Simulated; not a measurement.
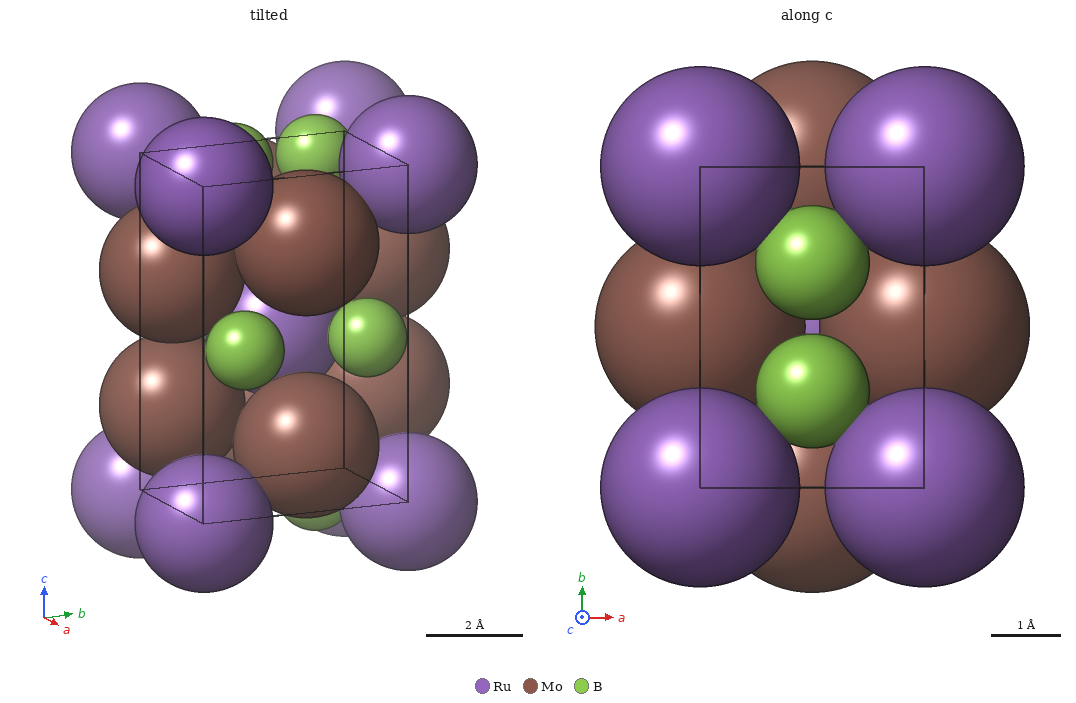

Structure drawing (space-filling), viewed slightly off an axis and along the c axis. The parallelepiped is the conventional unit cell. Cell: a = 3.27 Å, b = 4.68 Å, c = 7.27 Å, α = 90.00°, β = 90.00°, γ = 90.00°.

Where the cell comes from: a generated cell, made by putting these elements into a known structure type (the compound may or may not exist in this form). No relaxation was applied. An electronic-structure calculation with the program was run on it.

Question: Describe the crystal.

Answer: The solid is B2Mo2Ru. The symmetry is that of Immm (No. 71), on a body-centred orthorhombic lattice. It has 10 atoms to the cell (4 B, 4 Mo, 2 Ru).

Level of theory: DFT, PAW plane waves, LDA, spin-orbit. Settings were a 420 eV plane-wave basis, k-points about 0.33 Å⁻¹ apart, Fermi-Dirac smearing of 0.1 eV, no moments seeded, so the run stays non-magnetic, spinor wavefunctions.

Question: What is the band gap, if any?

Answer: A metal: bands cross the Fermi level.

Question: What net charge does each kind of atom have (Bader)?

Answer: B -0.50 e; Mo +0.75 e; Ru -0.51 e.

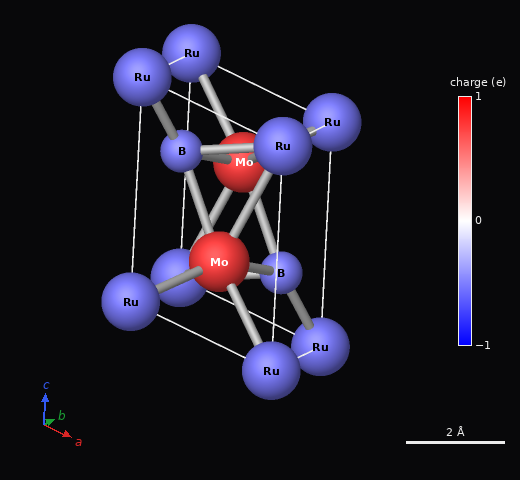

The atoms coloured by those charges. The run's cell of 5 atoms is drawn, so axes and origin can differ from the first picture.

Question: Does this geometry sit at a stationary point of the energy?

Answer: No. The largest force is 0.74 eV/Å, on B. The pressure is -10.3 GPa, so the cell would contract.

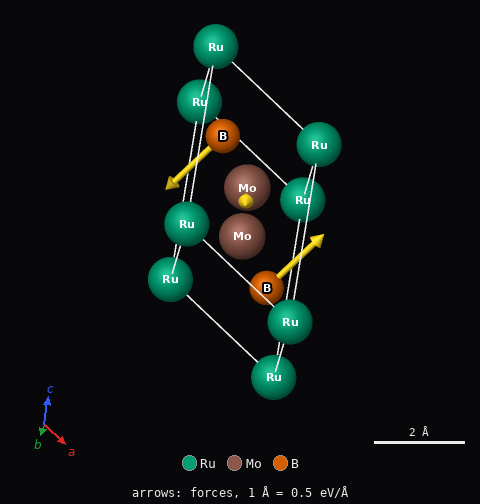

The forces as arrows. The run's cell of 5 atoms is drawn, so axes and origin can differ from the first picture.

The run behind this (5 atoms in its input) took 38 s of wall time on 2 threads (processor not recorded). The program was a development build.
